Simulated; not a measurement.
# NaFeSi₂O₆ glass: distribution of bond angles

A NaFeSi₂O₆ glass at 2.76 g/cm³. 120 atoms were held at 4500 K as a melt, then quenched to 300 K at 10 K/ps, with the pair potential of Pedone and co-workers (2006). After that the atoms were relaxed with PBE in the fixed cell. The density is an input, not a result.

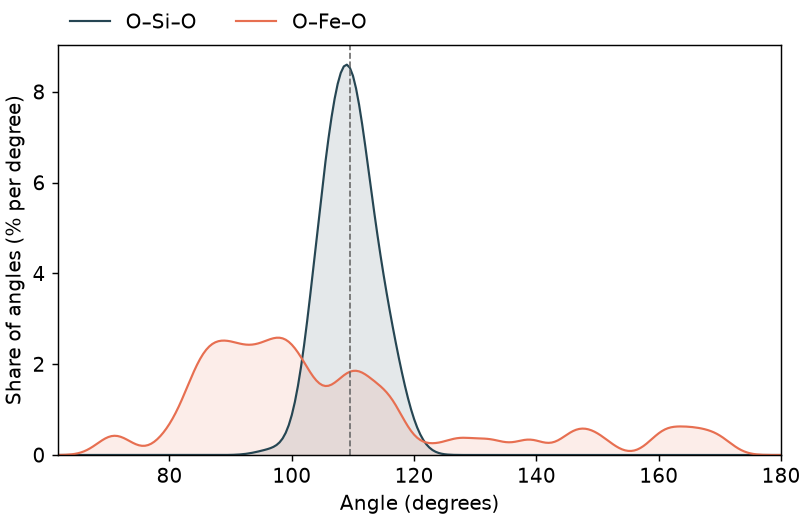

The O–Si–O angles average 109.4° with a standard deviation of 3.9°; every Si atom has four neighbours, and a regular tetrahedron has 109.5° (dashed). The O–Fe–O angles average 107.4° with a standard deviation of 24.0°; 6 of the 12 Fe atoms have four neighbours, 5 five and 1 six, counted to 2.5 Å. The curves are smoothed by 2.5°.

Unless a measurement is named, the values are calculated.

Cost of the run (relaxation of atoms, PBE, spin-polarised, NaFeSi2O6, 120 atoms, k-mesh 1×1×1, cutoff 420 eV): 11 min of wall time on 4 threads of Intel Xeon 6975P-C (Granite Rapids), shared host.
